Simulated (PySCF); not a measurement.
**C$_{8}$H$_{8}$O$_{2}$RuS: density, localisation and related maps**

Input

```
{"job": {"kind": "uv", "xc": "PBE0", "basis": "def2-SVPD", "ip": false, "nstates": 10}, "charge": 0, "multiplicity": 1}
Ru     0.555860     0.247182    -0.374012
C      1.857683     0.400215     1.440048
C      1.408111    -0.959298     1.335904
C     -0.005568    -0.954482     1.471550
C     -0.442760     0.386255     1.642985
C      0.721218     1.228519     1.629822
H      2.892101     0.737832     1.395142
H      2.033419    -1.839193     1.198501
H     -0.647845    -1.829134     1.384585
H     -1.470296     0.713061     1.791116
H      0.732040     2.309502     1.760461
C      1.891507     0.172399    -1.665915
O      2.735618     0.132741    -2.438738
C     -0.289447     1.600658    -1.318599
O     -0.820045     2.450548    -1.875859
S     -0.640822    -1.360110    -1.680444
C     -2.378591    -0.910376    -1.428182
H     -2.658652    -0.898178    -0.363092
H     -2.984041    -1.679166    -1.932948
H     -2.627070     0.065185    -1.873005
```

Launched as:

```sh
OMP_NUM_THREADS=2 python probes_run.py task.json out
```

Geometry: PBE0-D3(BJ)/def2-SVP; core potentials replace the inner electrons of Ru.

Computed with PBE0/def2-SVPD, SCF density, gas phase, scalar-relativistic core potentials on the heavy atoms (PySCF).

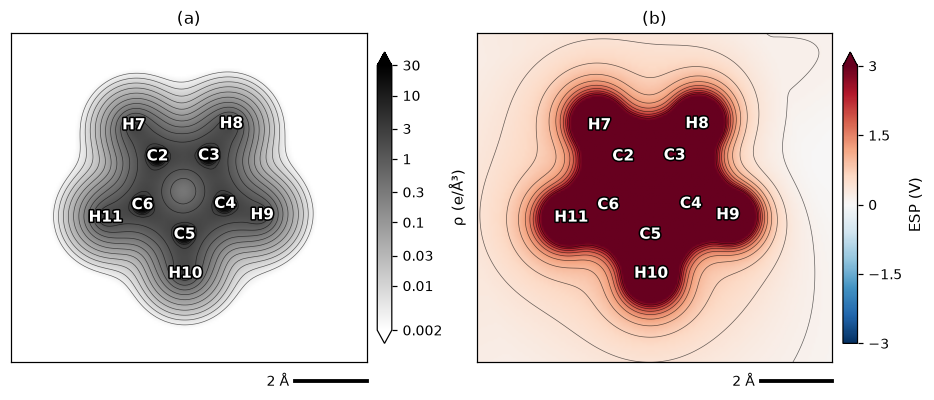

Figure 1. (a) electron density; (b) electrostatic potential on the plane of atoms C6, C5 and H10.

Q: Read the bonding off the picture.

A:
- The plane passes through C and H nuclei.
- C–C (1.42 Å): the density is about 2 e/Å³ at the midpoint.
- C–H (1.09 Å): ρ at the midpoint is about 2 e/Å³.
- The potential has no marked negative region in this plane.

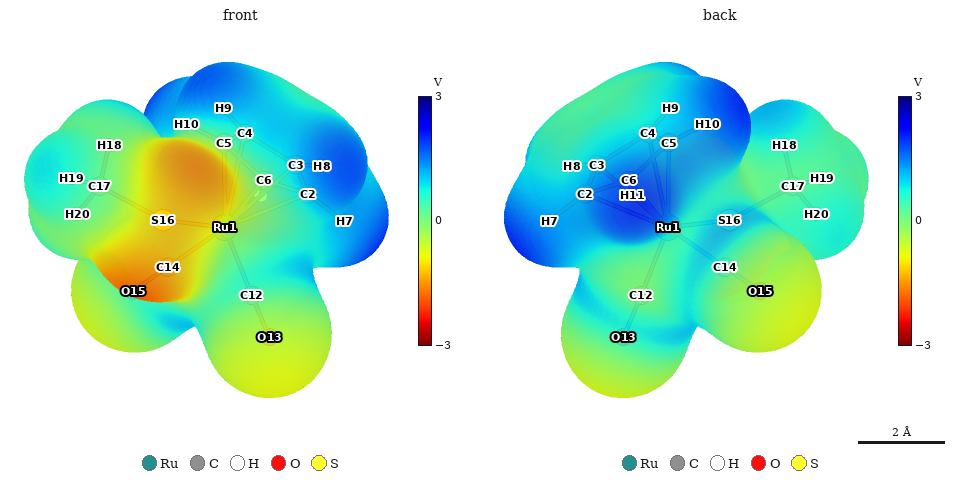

Figure 2. The molecular electrostatic potential painted on the density surface at 0.004 e/bohr³, seen from the front and from behind; red is negative and blue positive.

Q: Which sites attract a positive test charge, and which a negative one?

A: A positive charge is drawn to the negative regions and a negative charge to the positive ones. The most negative region (about −1.8 V, or −42 kcal/mol for a unit charge) lies over S16, the most positive (about +2.0 V, or +46 kcal/mol for a unit charge) over H7, H10 and H11.

Q: How polar is the molecule by this calculation?

A: Its dipole moment is 4.78 D.

The TDDFT PBE0/def2-SVPD run behind this (20 atoms in its input) took 71 s (wall time) on 2 threads of Intel Xeon 6975P-C, with a peak memory of 2.1 GiB. The host was shared with other jobs.
